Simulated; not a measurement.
# interstitial Na in Ti: molecular dynamics

Aim: see whether the interstitial stays in its void or moves on. The start is relaxed first. Runs: 130 steps of 2 fs at constant energy, with velocities drawn for 3000 K; 190 steps of 3 fs under a Nosé-Hoover thermostat at 2100 K. The host cell (hcp) has 12 atoms; the extra atom is the last.

Method: DFT LDA, plane waves, PAW, scalar-relativistic, no spin polarisation.

## (1) The system as given

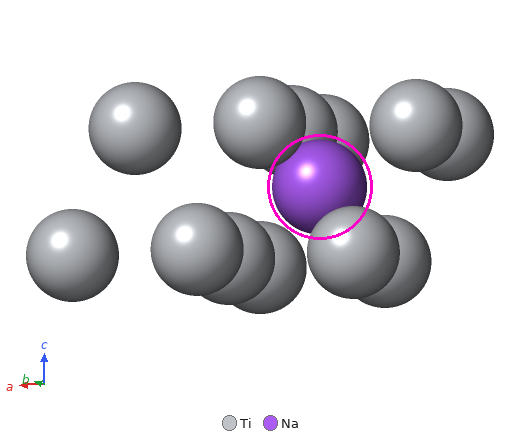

The starting structure, seen from a free direction (titanium light grey, sodium purple). Each atom of the cell is drawn once, at one copy chosen for all pictures, so bonds across the cell's faces may be missing. Ringed: Na13.

Structure file:

```xyz
13
Lattice="5.9000 0.0000 0.0000 -4.4250 7.6643 0.0000 0.0000 0.0000 4.6846" Properties=species:S:1:pos:R:3 pbc="T T T"
Ti    0.0000    0.0000    0.0000
Ti    0.0000    1.7032    2.3423
Ti   -1.4750    2.5548    0.0000
Ti   -1.4750    4.2580    2.3423
Ti   -2.9500    5.1096    0.0000
Ti   -2.9500    6.8127    2.3423
Ti    2.9500    0.0000    0.0000
Ti    2.9500    1.7032    2.3423
Ti    1.4750    2.5548    0.0000
Ti    1.4750    4.2580    2.3423
Ti    0.0000    5.1096    0.0000
Ti    0.0000    6.8127    2.3423
Na   -1.4151    5.9668    3.6048
```

## (2) Preparing the start

Input file input.yaml:

```yaml
accuracy: low
crystal:
  lattice:
    - [5.9, 0.0, 0.0]
    - [-4.425, 7.664325, 0.0]
    - [0.0, 0.0, 4.6846]
  atoms:
    - { symbol: Ti, position: [0.0, 0.0, 0.0] }
    - { symbol: Ti, position: [0.1666667, 0.2222222, 0.5] }
    - { symbol: Ti, position: [0.0, 0.3333333, 0.0] }
    - { symbol: Ti, position: [0.1666667, 0.5555556, 0.5] }
    - { symbol: Ti, position: [0.0, 0.6666667, 0.0] }
    - { symbol: Ti, position: [0.1666667, 0.8888889, 0.5] }
    - { symbol: Ti, position: [0.5, 0.0, 0.0] }
    - { symbol: Ti, position: [0.6666667, 0.2222222, 0.5] }
    - { symbol: Ti, position: [0.5, 0.3333333, 0.0] }
    - { symbol: Ti, position: [0.6666667, 0.5555556, 0.5] }
    - { symbol: Ti, position: [0.5, 0.6666667, 0.0] }
    - { symbol: Ti, position: [0.6666667, 0.8888889, 0.5] }
    - { symbol: Na, position: [0.3440431, 0.7785192, 0.7694934] }
basis:
  ecutwfc: 420.0
kpoints:
  mp_grid: { grid: [2, 2, 2] }
hamiltonian:
  xc: lda
scf:
  occupations: { method: fermi_dirac, width: 0.15 }
  lower_state_search: "off"
relax:
  f_tol: 0.08
  max_steps: 25
  adjacent_minimum: "off"
```

Command:

```console
dft run input.yaml --threads 1 --pin off --max-ram 3072MiB --backend cpu --events-out ev --progress --plain --runs-dir out
```

The log of the run, cut to the lines that bear on the results:

```text
Warning: RAYON_NUM_THREADS=1 ignored (pool sized by the plan → 1); use --threads N
band count auto-derived: 95 (N_el = 153.0; filled up to band 77; 92 by the electrons, moments and atoms)
[...]
Pseudopotentials: kind: paw
Pseudopotential: Ti, paw, valence charge 12, recommended cutoff 420 eV (normal), Ti.paw
Pseudopotential: Na, paw, valence charge 9, recommended cutoff 420 eV (normal), Na.paw
Functional definition: SPW92
[...]
Crystal: 13 atoms, lattice volume = 211.835 Å³
Basis set: ecut = 420 eV, 4161 PW (Γ)
Bands: 95, of which v1, the nominal top of the filled ones, is band 77 counted from 1 (76 counted from 0)
Symmetry: 1 space group operations
Space group: P1 (ITA 1), of the structure as read, at distance tolerance 6.0e-5 Å
[...]
relax step   1: F+E_penalty+E_count = -30860.05868595 eV  Δ(F+E_penalty+E_count) = +0.000e0 eV  max|allowed force component| = 4.658e0 eV/Å  Δτ_max = 0.0000 Å  (6 SCF iters, dr2 threshold 1.00e-4 eV, accepted)
[...]
relax step   4: F+E_penalty+E_count = -30866.40262645 eV  Δ(F+E_penalty+E_count) = -3.724e-1 eV  max|allowed force component| = 1.027e0 eV/Å  Δτ_max = 0.2000 Å  (6 SCF iters, dr2 threshold 1.00e-4 eV, accepted)
[...]
relax step   5: F+E_penalty+E_count = -30866.60236524 eV  Δ(F+E_penalty+E_count) = -1.997e-1 eV  max|allowed force component| = 2.516e-1 eV/Å  Δτ_max = 0.1212 Å  (6 SCF iters, dr2 threshold 1.00e-4 eV, accepted)
[...]
SCF iter   8: F=-30866.515350 eV  HF=-30866.515350 eV  |F-HF|=1.18e-8  |Δ(HF+E_count)|=   6.38e-8  Δρ=2.76e-6  dr2=1.42e-8  ethr=6.54e-11  ⟨swp⟩=4.0  Hψ=2242  notcnv=0
```

## (3) The output, continued: start relaxed

Output, continued:

```text
SCF 6 converged in 8 iterations: F = -30866.515350 eV  dr2 = 1.42e-8
relax step   6: F+E_penalty+E_count = -30866.51534976 eV  Δ(F+E_penalty+E_count) = +8.702e-2 eV  max|allowed force component| = 5.235e-1 eV/Å  Δτ_max = 0.2000 Å  (8 SCF iters, rejected (line search))
iter 1 solved again at ethr=1.36e-3 eV; its pass at ethr=3.10e-3 eV (dr2=2.08e0 eV) is discarded
SCF iter   1: F=—  HF=-30866.787422 eV  |F-HF|=—  |Δ(HF+E_count)|=         —  Δρ=1.64e-2  dr2=2.07e0  ethr=1.36e-3  ⟨swp⟩=1.0  Hψ=2814  notcnv=0
preconditioner: auto → Kerker (q_TF=auto, 2.584 Å⁻¹)  [metal: Δε(μ)=0.025 eV  Ē_g=2.632 eV  σ=0.150 eV  W_gap=0.04  n_scr=64 (ndim 8)  ℏωp=17.9 eV  f_vac=0.000  D(μ)=16.30/eV (n_scr^D=192)]
SCF iter   2: F=—  HF=-30866.681524 eV  |F-HF|=—  |Δ(HF+E_count)|=   1.06e-1  Δρ=7.12e-3  dr2=4.29e-1  ethr=1.36e-3  ⟨swp⟩=1.0  Hψ=760  notcnv=0
SCF iter   3: F=—  HF=-30866.650611 eV  |F-HF|=—  |Δ(HF+E_count)|=   3.09e-2  Δρ=1.21e-3  dr2=5.78e-3  ethr=2.81e-4  ⟨swp⟩=1.0  Hψ=760  notcnv=0
SCF iter   4: F=—  HF=-30866.650176 eV  |F-HF|=—  |Δ(HF+E_count)|=   4.36e-4  Δρ=2.79e-4  dr2=2.53e-4  ethr=3.77e-6  ⟨swp⟩=2.0  Hψ=1039  notcnv=0
SCF iter   5: F=—  HF=-30866.650150 eV  |F-HF|=—  |Δ(HF+E_count)|=   2.60e-5  Δρ=7.42e-5  dr2=2.19e-5  ethr=1.65e-7  ⟨swp⟩=2.0  Hψ=972  notcnv=0
SCF iter   6: F=—  HF=-30866.650147 eV  |F-HF|=—  |Δ(HF+E_count)|=   2.74e-6  Δρ=2.20e-5  dr2=1.52e-6  ethr=1.43e-8  ⟨swp⟩=2.0  Hψ=936  notcnv=0
SCF iter   7: F=—  HF=-30866.650147 eV  |F-HF|=—  |Δ(HF+E_count)|=   3.11e-7  Δρ=7.23e-6  dr2=2.19e-7  ethr=9.91e-10  ⟨swp⟩=2.0  Hψ=1336  notcnv=0
SCF iter   8: F=-30866.650147 eV  HF=-30866.650147 eV  |F-HF|=1.24e-8  |Δ(HF+E_count)|=   4.62e-8  Δρ=2.67e-6  dr2=1.48e-8  ethr=6.54e-11  ⟨swp⟩=4.0  Hψ=2190  notcnv=0
SCF 7 converged in 8 iterations: F = -30866.650147 eV  dr2 = 1.48e-8
relax step   7: F+E_penalty+E_count = -30866.65014656 eV  Δ(F+E_penalty+E_count) = -4.778e-2 eV  max|allowed force component| = 7.832e-2 eV/Å  Δτ_max = 0.0996 Å  (8 SCF iters, accepted)
NSCF: frozen V_eff on 8 k-points
the band table was solved once a step of the walk had ended and its energy, with any forces and stress, was formed, with the checks that follow a solve (3078 applications of the Hamiltonian). They found nothing against the state; the energy, forces and stress were not computed again (output.eigenvalues in the input reference)
SCF converged after 8 iterations
Free energy (F): -30866.650147 eV
Harris-Foulkes:  -30866.650147 eV  (|F-HF|=1.24e-8)
Internal energy: -30865.452978 eV  (E = F + TS)
E sigma→0 (E₀):  -30866.051562 eV
Entropy (-TS):   -1.197169 eV (-92.090 meV/atom)
Fermi energy:    13.260020 eV
--- Per-component energies (eV) ---
  E_band       = -1966.433870
  E_kinetic    = 3417.531933
  E_local      = -10941.269531  (includes V_loc(G=0)·N_el)
  E_nonlocal   = 272.947967
  E_hartree    = 4457.078858
  E_xc         = -1204.089262
  E_vxc        = -1517.242738  (∫ρ·V_xc dr)
  E_paw        = -12240.372601  (= ΣΔE_a)
  E_vpaw       = -2112.564563  (= ΣTr[D̂ρ^β])
  E_aug_tail   = 0.001204  (compensation charges beyond the density's cutoff)
  E_ewald      = -14631.333841
  E_core_change = 4.052294  (= ΣΔE_core)
  E_smearing   = -1.197169  (= −TS)
  E_closure    = -0.000000  (closes the sum)
  Σ components = -30866.650147   (vs F -30866.650147, Δ=0.00e0)
--- Forces (eV/Å), atoms counted from 1 ---
  atom   1  Ti     0.01634094     0.05446994    -0.01653022
  atom   2  Ti     0.03117614    -0.03945737    -0.03833895
  atom   3  Ti     0.02360928     0.02581278    -0.04587359
  atom   4  Ti    -0.06669020    -0.01860136     0.00133096
  atom   5  Ti    -0.02623523    -0.00576121    -0.03131030
  atom   6  Ti     0.06899310    -0.03480187     0.07831618
  atom   7  Ti     0.03211876     0.02011701    -0.02325714
  atom   8  Ti    -0.03239082    -0.04967703     0.04430380
  atom   9  Ti    -0.06234353    -0.01752881     0.01110591
  atom  10  Ti     0.04551147     0.05590026     0.06916155
  atom  11  Ti    -0.02659186     0.03448330    -0.05836141
  atom  12  Ti     0.00680123    -0.01843991    -0.00553975
  atom  13  Na    -0.01030133    -0.00651840     0.01498745
  max |Σ_I F_I| component: 5.52e-6 eV/Å
--- Band table (eV; the first three rows and the last of 8) ---
  k-point 0: bands = ["-42.7326", "-42.7031", "-42.6242", "-42.5437", "-42.5077", "-42.4767", "-42.4392", "-42.4329", "-42.4095", "-42.4061", "-42.3426", "-42.3353", "-38.6579", "-19.7021", "-19.5986", "-19.5777", "-19.5058", "-19.5018", "-19.4534", "-19.4516", "-19.4106", "-19.4074", "-19.3434", "-19.3387", "-19.3203", "-19.3038", "-19.2434", "-19.2297", "-19.2196", "-19.1851", "-19.1249", "-19.1079", "-19.0686", "-19.0343", "-18.9932", "-18.9839", "-18.9160", "-18.8923", "-18.8825", "-18.8206", "-18.8059", "-18.7913", "-18.7642", "-18.7496", "-18.7092", "-18.6808", "-18.6792", "-18.6232", "-18.6052", "-11.2490", "-11.2177", "-11.1925", "7.4191", "9.9075", "10.0354", "10.9494", "11.0603", "11.0783", "11.1337", "11.2424", "11.4080", "11.4578", "11.7244", "11.8096", "11.8155", "11.8793", "12.0799", "12.1994", "12.3205", "12.4822", "12.5315", "12.6949", "12.7062", "13.1702", "13.1855", "13.2459", "13.3169", "13.5524", "13.7168", "13.7696", "13.9700", "14.0076", "14.0437", "14.2267", "14.3022", "14.3809", "14.4830", "14.5156", "14.7360", "14.8443", "14.9234", "14.9851", "15.0221", "15.1347", "15.1614"]
  k-point 1: bands = ["-42.6902", "-42.6882", "-42.5922", "-42.5661", "-42.5132", "-42.5030", "-42.4472", "-42.4361", "-42.4270", "-42.4105", "-42.3440", "-42.3384", "-38.6579", "-19.6757", "-19.6700", "-19.5677", "-19.5490", "-19.5350", "-19.5100", "-19.4958", "-19.4436", "-19.4357", "-19.4222", "-19.2804", "-19.2449", "-19.1949", "-19.1757", "-19.1628", "-19.1137", "-19.1070", "-19.0846", "-19.0719", "-19.0317", "-19.0080", "-18.9909", "-18.9769", "-18.9407", "-18.9076", "-18.8972", "-18.8655", "-18.8559", "-18.8066", "-18.7946", "-18.7819", "-18.7627", "-18.7166", "-18.6883", "-18.6404", "-18.6197", "-11.2501", "-11.2178", "-11.1922", "9.2015", "9.3395", "10.6357", "10.6487", "10.7211", "10.8973", "10.9983", "11.1563", "11.2414", "11.2550", "11.3923", "11.4724", "12.0921", "12.2160", "12.2966", "12.4429", "12.4597", "12.4813", "12.5895", "12.8130", "12.8961", "12.9002", "13.0249", "13.3062", "13.3371", "13.3495", "13.6086", "13.7712", "13.8853", "13.9068", "13.9355", "14.0593", "14.1956", "14.3792", "14.4288", "14.5249", "14.7020", "14.7808", "14.8228", "14.9126", "15.0955", "15.1310", "15.3911"]
  k-point 2: bands = ["-42.7179", "-42.7169", "-42.6240", "-42.5549", "-42.4994", "-42.4774", "-42.4483", "-42.4294", "-42.4097", "-42.3851", "-42.3535", "-42.3372", "-38.6579", "-19.6908", "-19.6503", "-19.5750", "-19.5115", "-19.4923", "-19.4573", "-19.4501", "-19.4020", "-19.3901", "-19.3664", "-19.3563", "-19.2925", "-19.2862", "-19.2540", "-19.2159", "-19.1887", "-19.1852", "-19.1583", "-19.0982", "-19.0534", "-19.0063", "-18.9746", "-18.9422", "-18.9399", "-18.9145", "-18.8842", "-18.8623", "-18.8339", "-18.7813", "-18.7732", "-18.7531", "-18.7258", "-18.6827", "-18.6614", "-18.6184", "-18.5981", "-11.2489", "-11.2177", "-11.1925", "8.0760", "8.2800", "10.8509", "10.9937", "11.0497", "11.1793", "11.2062", "11.3530", "11.4274", "11.5006", "11.6927", "11.7311", "11.7991", "11.9192", "12.0084", "12.3648", "12.3943", "12.5059", "12.5195", "12.6524", "12.8348", "12.9070", "13.1211", "13.1892", "13.2862", "13.5562", "13.6457", "13.7730", "13.9447", "13.9944", "14.2074", "14.2334", "14.3270", "14.3754", "14.4418", "14.6643", "14.6978", "14.7313", "14.7954", "14.8836", "14.9095", "14.9645", "15.1321"]
  k-point 7: bands = ["-42.6888", "-42.6871", "-42.5655", "-42.5444", "-42.5404", "-42.5012", "-42.4916", "-42.4521", "-42.4218", "-42.3858", "-42.3526", "-42.3252", "-38.6578", "-19.6545", "-19.6123", "-19.5119", "-19.4998", "-19.4952", "-19.4712", "-19.4389", "-19.4339", "-19.4006", "-19.3789", "-19.3611", "-19.3441", "-19.2697", "-19.2294", "-19.2002", "-19.1500", "-19.1180", "-19.0923", "-19.0571", "-19.0544", "-19.0128", "-18.9927", "-18.9638", "-18.9402", "-18.9353", "-18.9070", "-18.8953", "-18.8493", "-18.8272", "-18.8125", "-18.7624", "-18.7433", "-18.7229", "-18.6786", "-18.6252", "-18.5979", "-11.2488", "-11.2178", "-11.1927", "10.1519", "10.1869", "10.2078", "10.2609", "10.9530", "11.0888", "11.1123", "11.1990", "11.3262", "11.4077", "11.4412", "11.5898", "12.0846", "12.0955", "12.2604", "12.3092", "12.4253", "12.4746", "12.5510", "12.7056", "12.7483", "12.8470", "12.8792", "13.0034", "13.1570", "13.2691", "13.2834", "13.2929", "13.5202", "13.7959", "13.8255", "14.0476", "14.1474", "14.2612", "14.3804", "14.4851", "14.5589", "14.6506", "14.6864", "14.7249", "14.9163", "15.0027", "15.1368"]
--- Relaxed structure (7 steps of the walk, 6 accepted, 0 SCFs on fresh bases) ---
  F+E_penalty+E_count = -30866.65014656 eV   max|allowed force component| = 7.832e-2 eV/Å
  atoms:
    - { symbol: Ti, position: [0.006957780155693145, -0.0027546548289764145, -0.08556326404864532] }
    - { symbol: Ti, position: [0.15227131800202914, 0.2204581504287093, 0.44180068045664134] }
    - { symbol: Ti, position: [0.02486465421040271, 0.33601001836025046, -0.04941031606327554] }
    - { symbol: Ti, position: [0.11926761664399438, 0.5042991773097518, 0.44597716740496623] }
    - { symbol: Ti, position: [-0.05299651075046452, 0.6390135538783253, 0.08546011821100631] }
    - { symbol: Ti, position: [0.1463230013976613, 0.915417128572255, 0.4138358869858643] }
    - { symbol: Ti, position: [0.549158838646015, 0.05119801308680089, 0.05896102207771957] }
    - { symbol: Ti, position: [0.644563874354802, 0.21944018216773234, 0.553875257730836] }
    - { symbol: Ti, position: [0.5199822688224951, 0.33644872875405374, 0.06295052377519451] }
    - { symbol: Ti, position: [0.6571948505452729, 0.5559173044329889, 0.5868134990584707] }
    - { symbol: Ti, position: [0.5195543579133348, 0.6397413146486143, 0.08787957214915913] }
    - { symbol: Ti, position: [0.7221902575927065, 0.917995512116188, 0.41705724497561786] }
    - { symbol: Na, position: [0.3347109924660574, 0.7786681710733075, 0.7498560072864454] }
```

Run time: 52 s. Hardware: 1 thread of Intel Xeon Platinum 8488C (Sapphire Rapids), shared host; peak memory 0.58 GiB.

Relaxation path:

| step | energy from step 1 (eV/cell) | largest force component (eV/Å) |
| --- | --- | --- |
| 1 | 0.0000 | 4.6576 |
| 2 | -3.9573 | 2.1309 |
| 3 | -5.9716 | 0.8578 |
| 4 | -6.3439 | 1.0268 |
| 5 | -6.5437 | 0.2516 |
| 6x | -6.4567 | 0.5235 |
| 7 | -6.5915 | 0.0783 |

Step 1 is the start. 1 step was tried and not accepted (marked x).

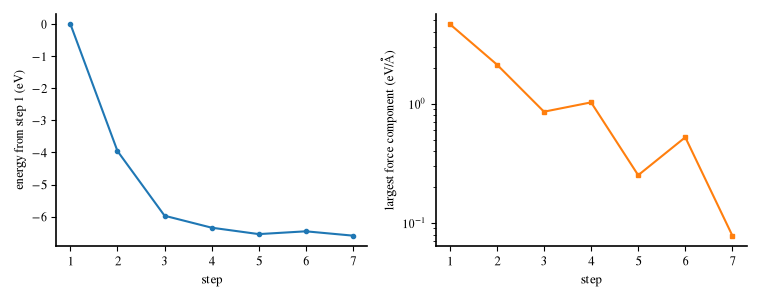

How energy and force went from step to step.

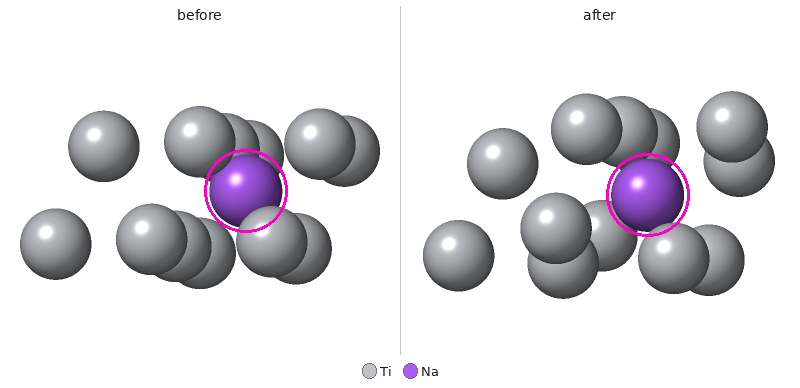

The structure before (left) and after (right), drawn at the same scale. Each atom of the cell is drawn once, at one copy chosen for all pictures, so bonds across the cell's faces may be missing.

The largest move, 0.52 Å, is shared by several atoms, Ti11 among them.

## (4) Run 1

130 steps of 2 fs at constant energy, with velocities drawn for 3000 K, from the relaxed start.

Input file input.yaml:

```yaml
accuracy: low
crystal:
  lattice:
    - [5.9, 0.0, 0.0]
    - [-4.425, 7.664325, 0.0]
    - [0.0, 0.0, 4.6846]
  atoms:
    - { symbol: Ti, position: [0.00695778, -0.00275465, -0.08556326] }
    - { symbol: Ti, position: [0.15227132, 0.22045815, 0.44180068] }
    - { symbol: Ti, position: [0.02486465, 0.33601002, -0.04941032] }
    - { symbol: Ti, position: [0.11926762, 0.50429918, 0.44597717] }
    - { symbol: Ti, position: [-0.05299651, 0.63901355, 0.08546012] }
    - { symbol: Ti, position: [0.146323, 0.91541713, 0.41383589] }
    - { symbol: Ti, position: [0.54915884, 0.05119801, 0.05896102] }
    - { symbol: Ti, position: [0.64456387, 0.21944018, 0.55387526] }
    - { symbol: Ti, position: [0.51998227, 0.33644873, 0.06295052] }
    - { symbol: Ti, position: [0.65719485, 0.5559173, 0.5868135] }
    - { symbol: Ti, position: [0.51955436, 0.63974131, 0.08787957] }
    - { symbol: Ti, position: [0.72219026, 0.91799551, 0.41705724] }
    - { symbol: Na, position: [0.33471099, 0.77866817, 0.74985601] }
basis:
  ecutwfc: 420.0
kpoints:
  mp_grid: { grid: [2, 2, 2] }
hamiltonian:
  xc: lda
scf:
  occupations: { method: fermi_dirac, width: 0.15 }
  lower_state_search: "off"
md:
  timestep: 2
  n_steps: 130
  ensemble: nve
  temperature: 3000.0
  initial_velocities: maxwell_boltzmann
  seed: 19828
```

Command:

```console
dft run input.yaml --threads 1 --pin off --max-ram 3072MiB --backend cpu --events-out ev --progress --plain --runs-dir out
```

The log of the run, cut to the lines that bear on the results:

```text
Warning: md: disabling space-group detection — thermal motion breaks the input geometry's symmetry, so no spatial operation reduces the k-mesh or symmetrises the density; time reversal is kept, so that k and −k are solved as one point where they differ and the mesh holds both, and exact [...]
Warning: RAYON_NUM_THREADS=1 ignored (pool sized by the plan → 1); use --threads N
band count auto-derived: 94 (N_el = 153.0; filled up to band 77; 92 by the electrons, moments and atoms)
[...]
[... 2 set-up lines as earlier in the session ...]
[...]
md step    27: t =    54.00 fs  T =  1344.1 K  F+E_penalty+E_count = -30864.07831118 eV  E_kin = 2.084869 eV  conserved = -30861.99344244 eV  (3 SCF iters)
[...]
md step    36: t =    72.00 fs  T =  1768.5 K  F+E_penalty+E_count = -30864.73696095 eV  E_kin = 2.743132 eV  conserved = -30861.99382908 eV  (3 SCF iters)
md step    37: t =    74.00 fs  T =  1810.1 K  F+E_penalty+E_count = -30864.80163535 eV  E_kin = 2.807660 eV  conserved = -30861.99397517 eV  (3 SCF iters)
md step    38: t =    76.00 fs  T =  1847.1 K  F+E_penalty+E_count = -30864.85916972 eV  E_kin = 2.865043 eV  conserved = -30861.99412634 eV  (3 SCF iters)
```

## (5) The log goes on: dynamics from the start

The log, continued, cut to the lines that bear on the results:

```text
md step    39: t =    78.00 fs  T =  1878.0 K  F+E_penalty+E_count = -30864.90728455 eV  E_kin = 2.913010 eV  conserved = -30861.99427440 eV  (3 SCF iters)
[...]
md step    59: t =   118.00 fs  T =   963.2 K  F+E_penalty+E_count = -30863.48609652 eV  E_kin = 1.494007 eV  conserved = -30861.99208969 eV  (3 SCF iters)
[...]
  atom   4  Ti     0.34299361     0.29564748    -0.21566639
  atom   5  Ti     0.12355546     0.23590141    -1.17808715
  atom   6  Ti    -0.44264811     0.16508197     0.24134195
  atom   7  Ti     1.11195717    -0.25242187    -0.61016978
  atom   8  Ti     0.38352085    -0.22197242     0.82367715
[...]
--- MD trajectory: 130 steps, t = 0.0 → 260.0 fs ---
  final state: T = 1872.5 K   F+E_penalty+E_count = -30864.89835454 eV   E_kin = 2.904428 eV
  conserved energy: peak-to-peak 5.071e-3 eV (3.901e-4 eV/atom) over 260.0 fs
```

Wall time 12 min (1 thread of Intel Xeon Platinum 8488C (Sapphire Rapids), shared host); peak memory 0.67 GiB.

(Continued in part 2 of 3.)
